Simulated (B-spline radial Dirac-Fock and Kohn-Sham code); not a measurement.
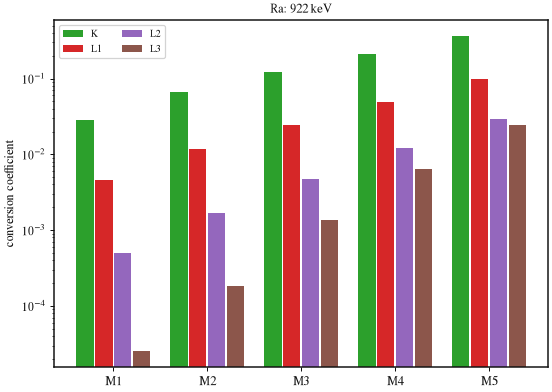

Internal conversion coefficients by shell for magnetic multipoles at a transition energy of 922 keV (K and L shells). Species: radium (Z = 88). Computed with a radial B-spline solver: a Dirac–Hartree–Slater potential of the neutral atom, no hole, surface-current nucleus.

What are the L1 : L2 : L3 ratios for M1?

182 : 19.8 : 1.

How does the sum of the shells shown change with multipole order?

From 0.0337 for M1 to 0.516 for M5.

Which of the shells shown converts most for M1?

K, with α = 0.0286 out of 0.0337 for those shown.
